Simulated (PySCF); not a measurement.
| atom | x (Å) | y (Å) | z (Å) |
| --- | --- | --- | --- |
| N | -1.4857 | -2.5147 | 1.2497 |
| C | -1.0001 | -1.5638 | 0.8374 |
| C | -0.4097 | -0.3718 | 0.3042 |
| Si | -1.6879 | 0.4107 | -0.9609 |
| C | -0.1481 | 0.6237 | 1.3547 |
| O | 0.8476 | 1.3009 | 1.3798 |
| O | 0.6691 | -0.6287 | -0.5324 |
| Si | 2.1815 | 0.0150 | -0.4675 |
| H | -1.8404 | -0.6258 | -1.9717 |
| H | -2.9267 | 0.7017 | -0.2384 |
| H | -1.0223 | 1.6112 | -1.4485 |
| H | -0.9544 | 0.7275 | 2.0994 |
| H | 2.6955 | -0.8430 | -1.5347 |
| H | 2.2021 | 1.4148 | -0.8797 |
| H | 2.8749 | -0.2497 | 0.7866 |

Geometry: GFN2-xTB.

Level of theory: PBE0/def2-SVPD, SCF density, gas phase in PySCF 2.14.0.

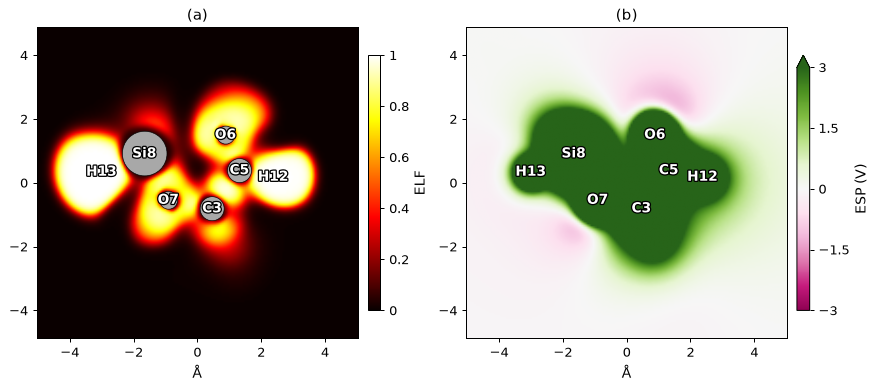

C$_{3}$H$_{7}$NO$_{2}$Si$_{2}$. (a) electron localisation function; (b) molecular electrostatic potential on the plane of atoms C5, C3 and O7. Grey discs cover the atomic cores in the ELF map.

**Describe what can be read from this map.**

The section cuts through C, O, Si and H sites. C–O (1.20 Å): the ELF peaks at about 0.85 between the atoms; a short, multiple covalent bond. Si–O (1.64 Å): the ELF peaks at about 0.90 between the atoms: a shared but strongly polarised pair. C–H (1.10 Å): the ELF climbs to about 1 towards the hydrogen, as it does in any bond to H: a covalent bond by its length. C–O (1.39 Å): the ELF peaks at about 0.90 between the atoms (a shared but strongly polarised pair). The ELF also peaks beside O7 and O6, away from the bonds: lone-pair regions. Outside the dense part of the molecule the potential is most negative (−1.1 V) near O6.

Run time: the TDDFT PBE0/def2-SVPD run behind this (15 atoms in its input) took 99 s of wall time on one thread of Arm Neoverse N1, with a peak memory of 1 GiB. The host was shared, so the time is rough.
